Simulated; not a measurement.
Cr: geometry relaxation (part 1 of 2)

- system: Cr (Fd-3m, 2 atoms in the cell)
- method: DFT, PBEsol, PAW with the program's default frozen-core files, scalar-relativistic, spin-polarised

The structure was built on a prototype by a generator; it need not be a known phase. Its volume is 0.52 times that of the source entry. It belongs to a series of runs on one base structure; here: diamond relaxed under pressure, PAW files.

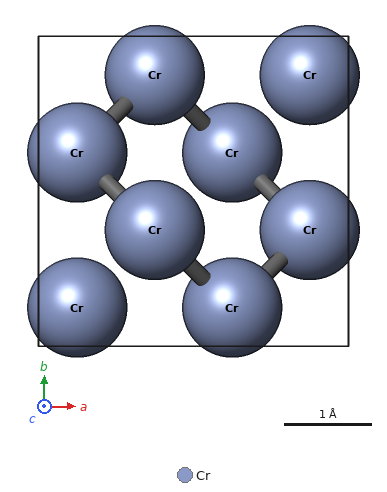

Figure 1. The starting structure (ball-and-stick view of the cell 4 times as large as that of the calculation, set on its symmetry axes, along the c axis). An atom can appear more than once, as a periodic image.

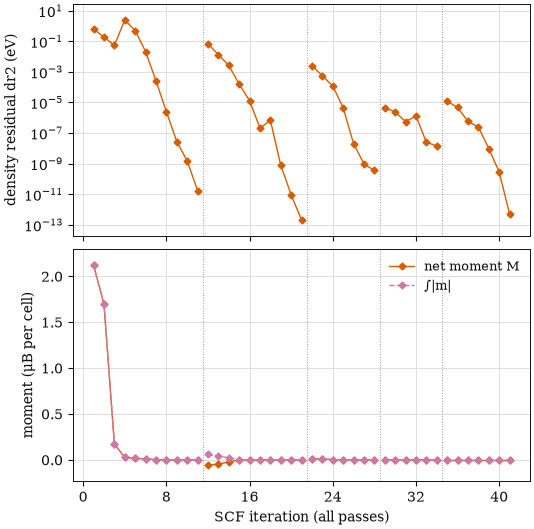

Figure 2. Convergence of the self-consistent field: density residual dr2 and magnetic moment against the SCF iteration. The dotted lines part the SCF passes of the relaxation: geometry steps, rejected trials and re-solves on a re-selected basis. The 5 passes take 6 to 11 iterations each, 41 in all. The net moment goes from 2.1 to 0.0 μB per cell, and ∫|m| falls to zero.

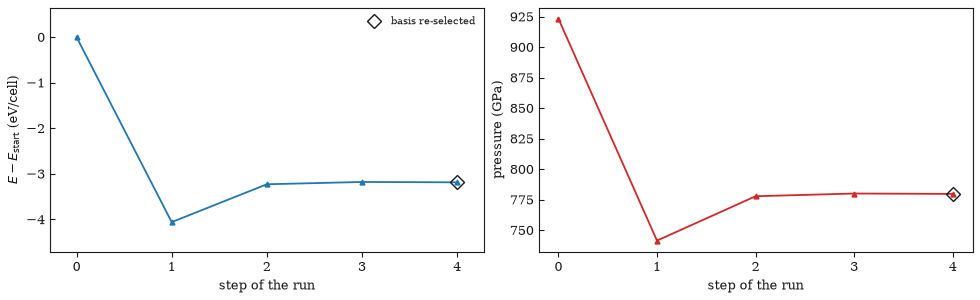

Figure 3. Progress of the relaxation, step by step (the first geometry is step 0 here and step 1 in the log).

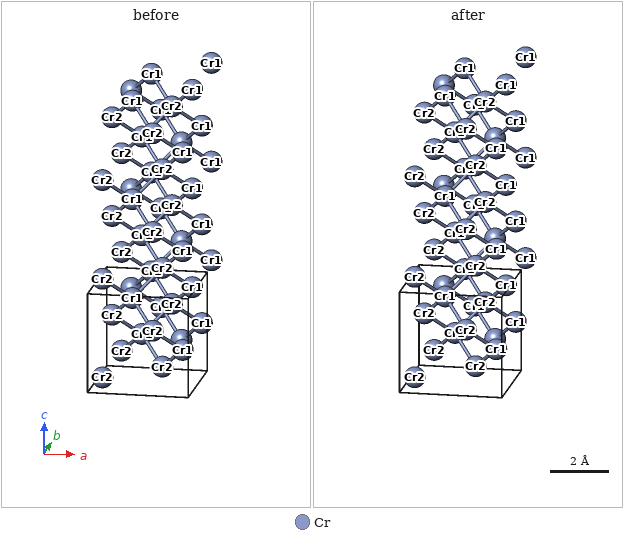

Figure 4. Before (left) and after (right) the relaxation, at one scale (ball-and-stick view of the cell 4 times as large as that of the calculation, set on its symmetry axes, repeated 1 × 2 × 3, seen slightly off an axis). Over 3 geometry steps the energy falls by 3.179 eV per cell of the calculation. All forces vanish by symmetry, so only the cell relaxes. Pressure: 923.35 GPa at the start and 779.72 GPa at the end. The atoms keep their places relative to the cell (all moves are under 0.005 Å). The volume changes by +5.2 %, with a = b = c 3.591 → 3.652 Å (+1.7 %). Among the contacts that change: Cr1–Cr2 1.555 → 1.582 Å. The space group stays Fd-3m (No. 227). A last SCF at the same geometry on a re-selected plane-wave basis shifts the energy by −7.9 meV per cell of the calculation. (Atoms are counted from 1 in the order of the input.)

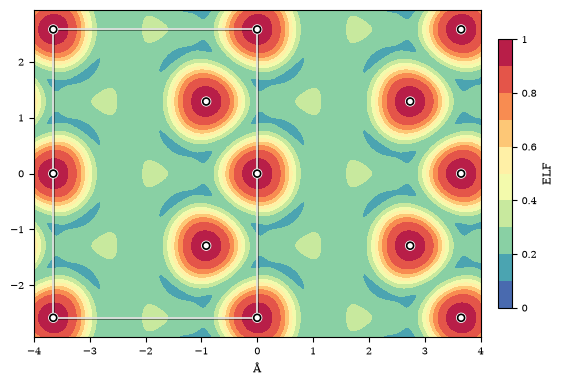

Figure 5. ELF on the (110) plane of the conventional cell. Circles mark the nuclei in the plane (Cr). Cr–Cr (1.58 Å): the ELF is about 0.25 at the midpoint; no shared electron pair. The strong features right at Cr lie inside the PAW spheres (semicore, d or f shells) and say nothing about bonding. The fields are those of the smooth PAW valence density.

The input that produced these results follows, with the program's output.

### Input file
```yaml
crystal:
  lattice:
    - [0.0, 1.7956195867, 1.7956195867]
    - [1.7956195867, 0.0, 1.7956195867]
    - [1.7956195867, 1.7956195867, 0.0]
  atoms:
    - { symbol: Cr, position: [-0.125, -0.125, -0.125], spin: 2.0 }
    - { symbol: Cr, position: [0.125, 0.125, 0.125], spin: 2.0 }
magnetization:
  spin_polarized: true
kpoints:
  mp_grid: { grid: [17, 17, 17] }
scf:
  occupations: { method: fermi_dirac, width: 0.08 }
hamiltonian:
  xc: pbesol
  pseudopotentials: { kind: paw }
output:
  forces: true
  stress: true
  eigenvalues: true
  write_density: true
  write_potential: true
  elf: true
  volumetric_format: npy
relax:
  f_tol: 0.005
  max_steps: 40
  cell: { p_target: 780.0, stress_tol: 0.39 }
```

Launch command:
```bash
dft run input.yaml --threads 2 --pin off --max-ram 7168MiB --backend cpu --events-out ev --progress --plain --runs-dir out
```

### The program's output
```
Engine: dft, aarch64-unknown-linux-gnu
Pseudopotentials: kind: paw
Pseudopotential: Cr, paw, valence charge 14, recommended cutoff 420 eV (normal), Cr.paw
Functional definition: PBEsol
  exchange = pbesol_x
  correlation = pbesol_c
Crystal: 2 atoms, lattice volume = 11.579 Å³
Basis set: ecut = 420 eV, 259 PW (Γ), exchange–correlation on 36×36×36 points (8 copies of the dense FFT grid, shifted against one another)
Bands: 20, of which v1, the nominal top of the filled ones, is band 14 counted from 1 (13 counted from 0)
Symmetry: 48 space group operations
Space group: Fd-3m (ITA 227), of the structure as read, at distance tolerance 2.3e-5 Å
Magnetic group: BNS 227.128 (UNI 1630), of the structure as read, at distance tolerance 2.3e-5 Å
k-points: 165 of 4913
Non-local potential: Cr, projectors of the file, l = 0: 3, l = 1: 2, l = 2: 3, l = 3: 1
PAW form: soft (Blöchl's): semilocal exchange-correlation on the pseudo side does not see the compensation charge
PAW frozen core: Cr, regenerated for the run's functional, and the local potential with it (the file was generated under x = pbe(κ = 0.804, μ = 0.2195149727645171), c = pbe(β = 0.06672455060314922))
PAW one-centre angular grid: Cr, 590 points (default); XC on 64 Gauss nodes
Initial density: superposition of atomic densities (chi_scale 0.1, normalization cell)
Starting moments: Σ|m| = 4 μB on 2 of 2 sites
Initial wavefunctions: pseudopotential atomic-orbital guess
Functional: x = pbesol(κ = 0.804, μ = 0.12345679012345678), c = pbesol(β = 0.046)
iter 1 solved again at ethr=2.22e-3 eV; its pass at ethr=3.10e-3 eV (dr2=6.21e-1 eV) is discarded
SCF iter   1: F=—  HF=-6625.030845 eV  |F-HF|=—  |Δ(HF+E_count)|=         —  Δρ=1.15e-1 (↑1.15e-1 ↓1.11e-1)  dr2=6.13e-1  dr2_m=1.07e0  M=2.121 μB ∫|m|=2.121 μB  β_m=0.30  ethr=2.22e-3  ⟨swp⟩=1.0  Hψ=35450  notcnv=0
Mixer restart at iter 1: flushing history
preconditioner: auto → none  [metal: Δε(μ)=0.010 eV  Ē_g=10.684 eV  σ=0.080 eV  W_gap=0.03  n_scr=8 (ndim 8)  ℏωp=37.8 eV  f_vac=0.000  D(μ)=1.74/eV (n_scr^D=26)  sad-step TF]
SCF iter   2: F=—  HF=-6640.955548 eV  |F-HF|=—  |Δ(HF+E_count)|=    1.59e1  Δρ=1.17e-1 (↑9.33e-2 ↓1.17e-1)  dr2=1.87e-1  dr2_m=1.04e0  M=1.698 μB ∫|m|=1.698 μB  β_m=0.65  ethr=2.19e-3  ⟨swp⟩=3.0  Hψ=10505  notcnv=0
SCF iter   3: F=—  HF=-6658.500968 eV  |F-HF|=—  |Δ(HF+E_count)|=         —  Δρ=1.47e-1 (↑1.47e-1 ↓1.35e-1)  dr2=5.25e-2  dr2_m=2.10e0  M=0.174 μB ∫|m|=0.174 μB  β_m=1.00  ethr=6.69e-4  ⟨swp⟩=3.4  Hψ=14362  notcnv=0
Mixer restart at iter 3: flushing history
SCF iter   4: F=—  HF=-6671.115357 eV  |F-HF|=—  |Δ(HF+E_count)|=    1.26e1  Δρ=8.63e-2 (↑7.11e-2 ↓8.63e-2)  dr2=2.43e0  dr2_m=1.17e-2  M=0.027 μB ∫|m|=0.027 μB  β_m=0.65  ethr=1.79e-4  ⟨swp⟩=3.6  Hψ=17250  notcnv=0  defer=20
SCF iter   5: F=—  HF=-6670.887503 eV  |F-HF|=—  |Δ(HF+E_count)|=   2.28e-1  Δρ=4.61e-2 (↑4.61e-2 ↓3.89e-2)  dr2=4.88e-1  dr2_m=2.16e-3  M=0.016 μB ∫|m|=0.016 μB  β_m=0.55  ethr=1.79e-4  ⟨swp⟩=4.6  Hψ=21662  notcnv=0  defer=122
SCF iter   6: F=—  HF=-6670.658858 eV  |F-HF|=—  |Δ(HF+E_count)|=   2.29e-1  Δρ=9.09e-3 (↑6.03e-3 ↓9.09e-3)  dr2=2.10e-2  dr2_m=1.26e-3  M=0.012 μB ∫|m|=0.012 μB  β_m=0.68  ethr=1.79e-4  ⟨swp⟩=3.3  Hψ=17482  notcnv=0  defer=181
SCF iter   7: F=—  HF=-6670.705569 eV  |F-HF|=—  |Δ(HF+E_count)|=   4.67e-2  Δρ=1.47e-3 (↑7.96e-4 ↓1.47e-3)  dr2=2.57e-4  dr2_m=8.18e-5  M=0.003 μB ∫|m|=0.003 μB  β_m=0.84  ethr=7.49e-5  ⟨swp⟩=2.0  Hψ=10131  notcnv=0  defer=187
SCF iter   8: F=—  HF=-6670.706986 eV  |F-HF|=—  |Δ(HF+E_count)|=   1.42e-3  Δρ=9.40e-5 (↑7.80e-5 ↓9.40e-5)  dr2=2.48e-6  dr2_m=1.51e-7  M=0.000 μB ∫|m|=0.000 μB  β_m=0.83  ethr=9.19e-7  ⟨swp⟩=2.9  Hψ=11591  notcnv=0  defer=187
SCF iter   9: F=—  HF=-6670.706979 eV  |F-HF|=—  |Δ(HF+E_count)|=   6.11e-6  Δρ=9.53e-6 (↑9.53e-6 ↓9.51e-6)  dr2=2.75e-8  dr2_m=9.85e-10  M=0.000 μB ∫|m|=0.000 μB  β_m=0.92  ethr=8.87e-9  ⟨swp⟩=2.1  Hψ=9360  notcnv=0  defer=187
SCF iter  10: F=—  HF=-6670.706980 eV  |F-HF|=—  |Δ(HF+E_count)|=   1.22e-7  Δρ=2.17e-6 (↑2.17e-6 ↓2.05e-6)  dr2=1.50e-9  dr2_m=1.88e-11  M=0.000 μB ∫|m|=0.000 μB  β_m=0.93  ethr=9.83e-11  ⟨swp⟩=2.4  Hψ=10809  notcnv=0  defer=187
SCF iter  11: F=-6670.706980 eV  HF=-6670.706980 eV  |F-HF|=1.73e-11  |Δ(HF+E_count)|=  1.00e-11  Δρ=2.37e-7 (↑1.99e-7 ↓2.37e-7)  dr2=1.73e-11  dr2_m=5.35e-13  M=0.000 μB ∫|m|=0.000 μB  ethr=5.36e-12  ⟨swp⟩=9.6  Hψ=43689  notcnv=0
WARN: the starting moments were not kept: the SCF closed with an absolute magnetisation of 5.6e-7 μB, where they sum to 4 μB in size (2 sites). That is at most 0.1 of that sum. Measured as dr2_m measures the in/out step, that magnetisation stands 8.5e-14 eV from none, at or under the dr2_threshold of 1.0e-7 eV: it is no larger than a step whose dr2_m would equal this threshold. The system may hold no moment; this SCF shows only that its start led to no more than that. To try another start: raise the starting moments (crystal.atoms[].spin, magnetization.per_species, magnetization.initial_magnetization, or on a non-collinear deck that types none of these the spinor_matrix: blocks that start its atoms; where the total moment is fixed, keep their sum and leave initial_magnetization as it is; typed ones take the place of any that the run laid by itself, positive ones on a crystal's lanthanoids without a Hubbard term where scf.initial_density.shell_occupations: [] is typed) or, if the notice of its spin-set hold's release reads "site moments contracting" or "site moments show no strong build", lengthen the hold (scf.mixing.spin_hold: { on: { confirm: 4 } }). Each may lead to a state that holds a moment. A second SCF, from the converged charge density, with the starting moments and any scf.initial_density.shell_occupations laid on it anew, would have followed, and was not run: the deck does not ask for one (magnetization.retry_lost_moments is false, the default). To let it run, set magnetization.retry_lost_moments: true and run the deck again, where that key's refused combinations let it; where memory then withholds it, that run's warning says so.
SCF 1 converged in 11 iterations: F = -6670.706980 eV  dr2 = 1.73e-11
  greatest PAW one-centre occupation: 1.015 electrons in one spin orbital (limit 2), on the Cr atom at site 1 (counted from 0), in its partial waves of l = 1
relax step   1: F+E_penalty+E_count = -6670.70697958 eV  Δ(F+E_penalty+E_count) = +0.000e0 eV  max|allowed force component| = 2.961e-16 eV/Å  Δτ_max = 0.0000 Å  P = +923.353 GPa  Ω = 11.579 Å³  (11 SCF iters, accepted)
Crystal: 2 atoms, lattice volume = 12.367 Å³
Initial density: handed on by an earlier stage of this run
Starting moments: Σ|m| = 4 μB on 2 of 2 sites; this step starts from the density that it was given
Initial wavefunctions: those handed on with the density
iter 1 solved again at ethr=2.42e-4 eV; its pass at ethr=3.10e-3 eV (dr2=6.76e-2 eV) is discarded
SCF iter   1: F=—  HF=-6674.374477 eV  |F-HF|=—  |Δ(HF+E_count)|=         —  Δρ=2.23e-2 (↑1.92e-2 ↓2.23e-2)  dr2=6.80e-2  dr2_m=1.37e-2  M=-0.059 μB ∫|m|=0.059 μB  β_m=0.30  ethr=2.42e-4  ⟨swp⟩=1.0  Hψ=36216  notcnv=0
preconditioner: auto → none  [metal: Δε(μ)=0.008 eV  Ē_g=30.589 eV  σ=0.080 eV  W_gap=0.02  n_scr=8 (ndim 8)  ℏωp=51.7 eV  f_vac=0.000  D(μ)=1.42/eV (n_scr^D=14)]
SCF iter   2: F=—  HF=-6674.531926 eV  |F-HF|=—  |Δ(HF+E_count)|=   1.57e-1  Δρ=1.26e-2 (↑1.07e-2 ↓1.26e-2)  dr2=1.30e-2  dr2_m=7.92e-3  M=-0.045 μB ∫|m|=0.045 μB  β_m=0.44  ethr=2.42e-4  ⟨swp⟩=2.8  Hψ=12071  notcnv=0
SCF iter   3: F=—  HF=-6674.720250 eV  |F-HF|=—  |Δ(HF+E_count)|=   1.88e-1  Δρ=5.80e-3 (↑3.60e-3 ↓5.80e-3)  dr2=2.58e-3  dr2_m=1.78e-3  M=-0.022 μB ∫|m|=0.022 μB  β_m=0.61  ethr=4.65e-5  ⟨swp⟩=2.4  Hψ=12669  notcnv=0
SCF iter   4: F=—  HF=-6674.766877 eV  |F-HF|=—  |Δ(HF+E_count)|=         —  Δρ=1.05e-3 (↑1.05e-3 ↓9.72e-4)  dr2=1.57e-4  dr2_m=5.95e-5  M=-0.002 μB ∫|m|=0.002 μB  β_m=0.61  ethr=9.21e-6  ⟨swp⟩=2.3  Hψ=13301  notcnv=0
Mixer restart at iter 4: flushing history
SCF iter   5: F=—  HF=-6674.766844 eV  |F-HF|=—  |Δ(HF+E_count)|=   3.38e-5  Δρ=4.15e-4 (↑4.15e-4 ↓3.79e-4)  dr2=1.29e-5  dr2_m=1.30e-5  M=-0.001 μB ∫|m|=0.001 μB  β_m=0.76  ethr=5.62e-7  ⟨swp⟩=2.1  Hψ=8841  notcnv=0
SCF iter   6: F=—  HF=-6674.766846 eV  |F-HF|=—  |Δ(HF+E_count)|=   2.69e-6  Δρ=8.02e-5 (↑8.02e-5 ↓4.78e-5)  dr2=2.07e-7  dr2_m=4.19e-7  M=-0.000 μB ∫|m|=0.000 μB  β_m=0.88  ethr=4.62e-8  ⟨swp⟩=2.5  Hψ=10162  notcnv=0
SCF iter   7: F=—  HF=-6674.766847 eV  |F-HF|=—  |Δ(HF+E_count)|=   3.55e-7  Δρ=4.80e-5 (↑4.08e-5 ↓4.80e-5)  dr2=6.68e-7  dr2_m=3.73e-9  M=-0.000 μB ∫|m|=0.000 μB  β_m=0.65  ethr=7.41e-10  ⟨swp⟩=2.9  Hψ=12297  notcnv=0
iter 8 did not close the SCF: its close was put off for a magnetic moment that had not settled (scf_convergence_deferred on its scf_iter line)
SCF iter   8: F=-6674.766846 eV  HF=-6674.766846 eV  |F-HF|=9.14e-10  |Δ(HF+E_count)|=   2.83e-7  Δρ=4.79e-6 (↑3.66e-6 ↓4.79e-6)  dr2=7.70e-10  dr2_m=1.50e-9  M=-0.000 μB ∫|m|=0.000 μB  β_m=0.80  ethr=7.14e-10  ⟨swp⟩=8.1  Hψ=43663  notcnv=0
iter 9 did not close the SCF: its close was put off until two iterations running show no level that it waits for move by more than its bar (scf_convergence_deferred on its scf_iter line)
SCF iter   9: F=-6674.766846 eV  HF=-6674.766846 eV  |F-HF|=1.09e-11  |Δ(HF+E_count)|=   1.23e-9  Δρ=4.45e-7 (↑3.39e-7 ↓4.45e-7)  dr2=8.92e-12  dr2_m=1.49e-11  M=-0.000 μB ∫|m|=0.000 μB  β_m=0.83  ethr=2.75e-12  ⟨swp⟩=4.9  Hψ=31534  notcnv=0
SCF iter  10: F=-6674.766846 eV  HF=-6674.766846 eV  |F-HF|=1.82e-12  |Δ(HF+E_count)|=  1.64e-11  Δρ=5.24e-8 (↑2.07e-8 ↓5.24e-8)  dr2=2.04e-13  dr2_m=3.85e-14  M=0.000 μB ∫|m|=0.000 μB  ethr=1.00e-12  ⟨swp⟩=4.7  Hψ=26438  notcnv=0
the search or the solves at the SCF's close seem to have found levels that the self-consistency loop had missed (the run counts 2). By its estimate they hold under 1e-12 electrons; where the run keeps them, the occupations were computed again with them
the starting moments were not kept: the SCF closed with an absolute magnetisation of 6.2e-8 μB, where they sum to 4 μB in size (2 sites). That is at most 0.1 of that sum. Measured as dr2_m measures the in/out step, that magnetisation stands 2.0e-15 eV from none, at or under the dr2_threshold of 2.0e-7 eV: it is no larger than a step whose dr2_m would equal this threshold.
SCF 2 converged in 10 iterations: F = -6674.766846 eV  dr2 = 2.04e-13
  greatest PAW one-centre occupation: 1.012 electrons in one spin orbital (limit 2), on the Cr atom at site 1 (counted from 0), in its partial waves of l = 1
relax step   2: F+E_penalty+E_count = -6674.76684642 eV  Δ(F+E_penalty+E_count) = -4.060e0 eV  max|allowed force component| = 2.072e-15 eV/Å  Δτ_max = 0.0000 Å  P = +741.448 GPa  Ω = 12.367 Å³  energy of the carried Pulay correction = -1.092e-2 eV  (10 SCF iters, dr2 threshold 2.00e-7 eV, accepted)
Crystal: 2 atoms, lattice volume = 12.191 Å³
iter 1 solved again at ethr=1.14e-5 eV; its pass at ethr=3.10e-3 eV (dr2=3.18e-3 eV) is discarded
```

Time and hardware: the run behind this (2 atoms in its input) took 35 s (wall time) on 2 threads of Arm Neoverse N1, with a peak memory of 0.36 GiB. The host was shared, so the time is rough. The program was a development build.
